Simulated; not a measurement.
**Single-point calculation, with input and output: SiH3 (charge −1)**

SiH3, charge −1, computed with B2PLYP/6-31G*, RKS.

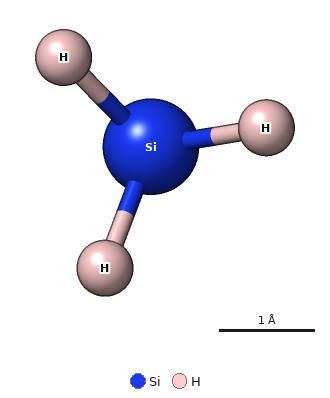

**Figure 1.** The structure (ball-and-stick view, seen on its broad side). Bond lengths as drawn: H–Si 1.55 Å.

The input
```yaml
crystal:
  periodic: [false, false, false]
  atoms:
    - {symbol: Si, position_ang: [-2.933220, -2.506000, 1.718190]}
    - {symbol: H, position_ang: [-1.675990, -2.784450, 2.573040]}
    - {symbol: H, position_ang: [-3.413620, -1.336440, 2.607250]}
    - {symbol: H, position_ang: [-2.187840, -1.588000, 0.722740]}
basis:
  gaussian: {orbitals: "6-31G*"}
total_charge: -1
hamiltonian: {xc: {name: B2PLYP}}
correlation: {frozen_orbitals: {H: 0, Si: 5}}
```

Run on 1 thread of Intel Xeon @ 2.50GHz (Skylake/Cascade Lake), 189 GiB of memory available, shared host.

Run as:
```bash
dft run molecule.yaml --threads 1 --pin off --max-ram 2610MiB --events-out events.jsonl --progress --plain --runs-dir runs
```

Output
```
Functional definition: B2PLYP
  name "B2PLYP"
  parameter a = 0.53
  parameter c = 0.27
  exchange = (1 - a)*b88_x + a*exact_x
  correlation = (1 - c)*lyp_c + c*(mp2_os + mp2_ss)
261 factors; integrals over basis functions are off by at most 7.3e-4 eV
mean field evaluation 1: about -7920.1431 eV, gradient 5.1e0 eV
mean field evaluation 2: about -7920.1419 eV, gradient 5.1e0 eV
mean field evaluation 4: about -7920.2749 eV, gradient 4.4e-1 eV
mean field evaluation 8: about -7920.2757 eV, gradient 6.3e-4 eV
mean field -7920.27572509 eV, -291.0647643413 hartree, gradient 6.3e-6 eV, S^2 0.000000; 0 other end points of the search recorded, 0 dependent functions left out
5 core orbitals not correlated: weight in the atoms' cores, before any rotation towards them, 1.000 or more for the frozen orbitals, at most 0.000 for the correlated occupied ones
reference -7920.27584237 eV, -291.0647686513 hartree; 4, 4 occupied and 16, 16 virtual orbitals, 261 factors
second order -2.97453720 eV of doubles, -0.00000000 eV of singles
Total energy: -7921.07896741 eV, -291.0942829523 hartree
```

Key numbers

```tsv
quantity	value
outcome	converged
total energy	−291.094283 hartree
SCF energy	−291.064769 hartree
basis functions	25
SCF solution under orbital rotations	stable
wall time	0.67 s
peak memory	0.081 GiB
```
